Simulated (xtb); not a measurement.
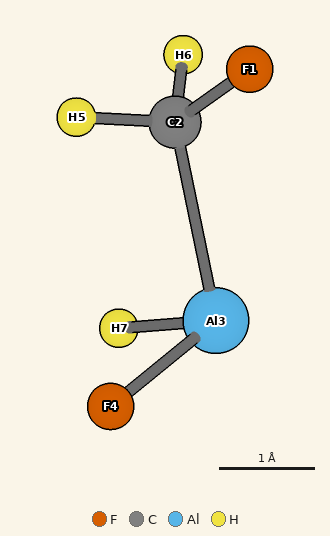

Fig. 1: The input geometry (ball-and-stick view, seen at an oblique angle; atoms are numbered from 1 in the order of the input). Sticks mark near contacts.

# Frequency calculation, with input and output: CH3AlF2 (charge −1) (part 1 of 2)

- system: CH3AlF2, charge −1, multiplicity 2
- method: GFN1-xTB, GBSA solvent thf (xtb 6.7.1)

The geometry was optimised with GFN1-xTB/GBSA(thf).

## Input (coord)
```
$coord
     -3.202443274358      2.331638578870      0.508789861794  f
     -0.740035647665      1.500612618304     -0.103160149143  c
      0.641184074086     -2.150168179122      1.519642160379  al
     -0.397447198531     -4.285369727336     -0.974229406290  f
     -0.707872509024      1.375342673503     -2.184466708284  h
      0.512663800350      3.076096185666      0.438567639003  h
      4.009394124096     -1.976653526359      0.708307146032  h
$end
```

## File .CHRG
```
-1
```

## File .UHF
```
1
```

Run on 1 thread of Intel Xeon (Granite Rapids), 16 GiB of memory available, shared host.

Command:
```bash
xtb coord --acc 30 -v --hess --gbsa thf --gfn 1 > run.log 2> xtb.err
```

## The program's output
```
* xtb version 6.7.1
$$$$$$$$$$$$$$$$$$$$$$$$$$$$$$$$$$$$$$$$$$$$$$$$$$$$$$$$$$$$$$$$$$$$$$$$
 CONSTRAINTS & SCANS: DEBUG SECTION
$$$$$$$$$$$$$$$$$$$$$$$$$$$$$$$$$$$$$$$$$$$$$$$$$$$$$$$$$$$$$$$$$$$$$$$$
   ID    Z sym.   atoms
    1    9 f      1, 4
    2    6 c      2
    3   13 al     3
    4    1 h      5-7
$$$$$$$$$$$$$$$$$$$$$$$$$$$$$$$$$$$$$$$$$$$$$$$$$$$$$$$$$$$$$$$$$$$$$$$$

           -------------------------------------------------
          |                Calculation Setup                |
           -------------------------------------------------

          program call               : xtb coord --acc 30 -v --hess --gbsa thf --gfn 1
          coordinate file            : coord
          xtbhome directory          : .
          path for xtb               : [file]
          xcontrol input file        : coord
          omp threads                :                     1

           -------------------------------------------------
          |                 G F N 1 - x T B                 |
           -------------------------------------------------

      * Hamiltonian:
        H0-scaling (s, p, d)           1.850000    2.250000    2.000000
        zeta-weighting                 0.000000
      * Dispersion:
        s8                             2.400000
        a1                             0.630000
        a2                             5.000000
        s9                             0.000000
      * Repulsion:
        kExp                           1.500000
        rExp                           1.000000
      * Coulomb:
        alpha                          2.000000
        third order                    atomic
        anisotropic                    false
      * Halogen bond correction:
        rad-scale                      1.300000
        damping                        0.440000

      * Solvation model:               GBSA
        Solvent                        thf
        Parameter file                 internal GFN1-xTB/GBSA
        Dielectric constant                1.0000E+01
        Reference state                gsolv [1 M gas/solution]
        Free energy shift                  2.8487E-03 Eh       1.7876E+00 kcal/mol
        Temperature                        2.9815E+02 K
        Density                            8.8300E-01 kg/L
        Solvent mass                       7.2106E+01 g/mol
        Interaction kernel             Still
        Born radius scaling (c1)           1.6158E+00
        Born radii integrator          GBOBC
        Born offset                        0.0000E+00 a0       0.0000E+00 AA
        H-bond correction              true
        Ion screening                  false
        Surface tension                    1.0000E-05 Eh       1.5569E+01 dyn/cm
        Grid points                               230 per atom

          ...................................................
          :                      SETUP                      :
          :.................................................:
          :  # basis functions                  28          :
          :  # atomic orbitals                  27          :
          :  # shells                           15          :
          :  # electrons                        25          :
          :  # halogen bonds                     0          :
          :  max. iterations                   250          :
          :  Hamiltonian                  GFN1-xTB          :
          :  restarted?                      false          :
          :  GBSA solvation                   true          :
          :  PC potential                    false          :
          :  electronic temp.          300.0000000     K    :
          :  accuracy                   30.0000000          :
          :  -> integral cutoff          0.2000000E+02      :
          :  -> integral neglect         0.3000000E-06      :
          :  -> SCF convergence          0.3000000E-04 Eh   :
          :  -> wf. convergence          0.6000000E-03 e    :
          :  Broyden damping             0.4000000          :
          :  net charge                         -1          :
          :  unpaired electrons                  1          :
          ...................................................

 iter      E             dE          RMSdq      gap      omega  full diag
   1    -15.5951212 -0.155951E+02  0.561E+00    5.44       0.0  T
   2    -15.6709930 -0.758718E-01  0.374E+00    5.35       1.0  T
   3    -15.6723095 -0.131653E-02  0.174E+00    5.42       1.0  T
   4    -15.6724541 -0.144620E-03  0.152E-01    5.40       1.0  T
   5    -15.6725501 -0.959481E-04  0.340E-02    5.42       1.1  T
   6    -15.6725601 -0.100097E-04  0.567E-03    5.41       6.7  T
   7    -15.6725602 -0.102100E-06  0.506E-04    5.41      74.7  T

   *** convergence criteria satisfied after 7 iterations ***

         #    Occupation            Energy/Eh            Energy/eV
      -------------------------------------------------------------
         1        2.0000           -0.7821236             -21.2827
       ...           ...                  ...                  ...
         7        2.0000           -0.4483873             -12.2012
         8        2.0000           -0.4347797             -11.8310
         9        2.0000           -0.4229585             -11.5093
        10        2.0000           -0.4200180             -11.4293
        11        2.0000           -0.4008196             -10.9069
        12        2.0000           -0.3530439              -9.6068
        13        1.0000           -0.2832071              -7.7065 (HOMO)
        14                         -0.0844092              -2.2969 (LUMO)
        15                         -0.0526902              -1.4338
        16                         -0.0151320              -0.4118
        17                         -0.0117203              -0.3189
        18                          0.0208805               0.5682
       ...                                ...                  ...
        27                          0.7091487              19.2969
      -------------------------------------------------------------
                  HL-Gap            0.1987979 Eh            5.4096 eV
             Fermi-level           -0.2509668 Eh           -6.8292 eV

 SCC (total)                   0 d,  0 h,  0 min,  0.005 sec
 SCC setup                      ...        0 min,  0.000 sec (  3.512%)
 Dispersion                     ...        0 min,  0.000 sec (  0.428%)
 classical contributions        ...        0 min,  0.000 sec (  0.261%)
 integral evaluation            ...        0 min,  0.001 sec ( 20.393%)
 iterations                     ...        0 min,  0.001 sec ( 21.793%)
 molecular gradient             ...        0 min,  0.002 sec ( 49.946%)
 printout                       ...        0 min,  0.000 sec (  3.415%)

         :::::::::::::::::::::::::::::::::::::::::::::::::::::
         ::                     SUMMARY                     ::
         :::::::::::::::::::::::::::::::::::::::::::::::::::::
         :: total energy             -15.635727428212 Eh    ::
         :: total w/o Gsasa/hb       -15.629642383333 Eh    ::
         :: gradient norm              0.000279344545 Eh/a0 ::
         :: HOMO-LUMO gap              5.409567123404 eV    ::
         ::.................................................::
         :: HOMO orbital eigv.        -7.706457903993 eV    ::
         :: LUMO orbital eigv.        -2.296890780589 eV    ::
         ::.................................................::
         :: SCC energy               -15.672560196762 Eh    ::
         :: -> electrostatic           0.165323675837 Eh    ::
         :: -> Gsolv                  -0.080792380383 Eh    ::
         ::    -> Gelec               -0.074707335504 Eh    ::
         ::    -> Gsasa               -0.008223222785 Eh    ::
         ::    -> Ghb                 -0.000710531003 Eh    ::
         ::    -> Gshift               0.002848708909 Eh    ::
         :: repulsion energy           0.038205719549 Eh    ::
         :: dispersion energy         -0.001372950999 Eh    ::
         :: halogen bond corr.         0.000000000000 Eh    ::
         :: add. restraining           0.000000000000 Eh    ::
         :: total charge              -1.000000000000 e     ::
         ::.................................................::
         :: atomisation energy         1.626514438949 Eh    ::
         :::::::::::::::::::::::::::::::::::::::::::::::::::::

           -------------------------------------------------
          |                Numerical Hessian                |
           -------------------------------------------------
step length          :   0.00500
SCC accuracy         :   0.30000
Hessian scale factor :   1.00000
frozen atoms in %    :   0.00000    0
RMS gradient         :   0.00027
estimated CPU  time      0.00 min

writing file <hessian>.

 projected vibrational frequencies (cm⁻¹)
eigval :       -0.00    -0.00    -0.00     0.00     0.00     0.00
eigval :       42.69    94.32   127.05   281.59   381.09   422.28
eigval :      437.30   462.85   938.58  1072.01  1174.60  1187.26
eigval :     1419.93  2881.50  2902.69
           -------------------------------------------------
          |                Property Printout                |
           -------------------------------------------------

    * Orbital Energies and Occupations
```

Run time: the xtb run behind this (7 atoms in its input) took 0.16 s of wall time on one thread of Intel Xeon 6975P-C (Granite Rapids). The machine was shared with other jobs, which can slow a run.
